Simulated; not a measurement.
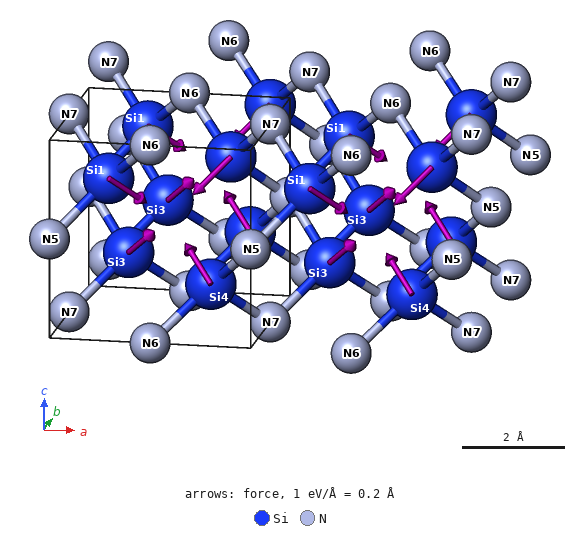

Starting geometry of solid Si4N3 (a generated structure, set up in P-43m) (coarse preliminary run) with the computed forces as purple arrows. Style: ball-and-stick. Shown: the cell of the calculation, repeated 2 × 2 × 1 with one cell outlined, slightly off an axis.

Computed with DFT PBE, scalar-relativistic, plane waves, PAW. Settings: plane-wave cutoff 420 eV; k-point mesh 4 × 4 × 4; occupations gaussian; smearing width 0.1 eV; no spin polarisation; cell and atoms relaxed; force threshold 0.04 eV/Å; at most 70 steps.

Is this structure relaxed? If not, where do the atoms go?

Answer. It isn't relaxed: the largest force vector, on Si atoms, is 5.63 eV/Å. The atoms end up moving mostly along the starting forces (cosine between the two patterns 1.00). The largest moves relative to the cell, 0.26 Å, are those of Si atoms. N stays in place. The drawn cell changes as follows: a = b = c 4.042 → 4.165 Å (+3.1 %); the volume changes by +9.5 %. Some distances before and after: Si–Si 2.808 → 3.321 Å, Si–Si 2.907 → 2.570 Å, N–Si 1.740 → 1.893 Å. Bond angles that change, for instance: Si–N–Si 107.6° → 122.6°, N–Si–N 110.4° → 102.2°, Si–N–Si 110.4° → 103.3°. The space group stays P-43m (No. 215). After 6 accepted moves (8 points after the start) the energy has fallen by 676 meV per atom. The largest force component goes from 3.3 to 0.0026 eV/Å. The pressure goes from 42.68 to 0.05 GPa. The SCF was repeated twice at an unchanged geometry on a basis and grid sized afresh for the cell, which shifted the energy by 3.5 meV per atom at most. Cost: 17 s on 1 thread of Arm Neoverse V1, with other jobs on the host, peak memory 0.29 GiB.

Limits of the set-up: the k-point mesh may be coarse for a cell with partly filled bands.
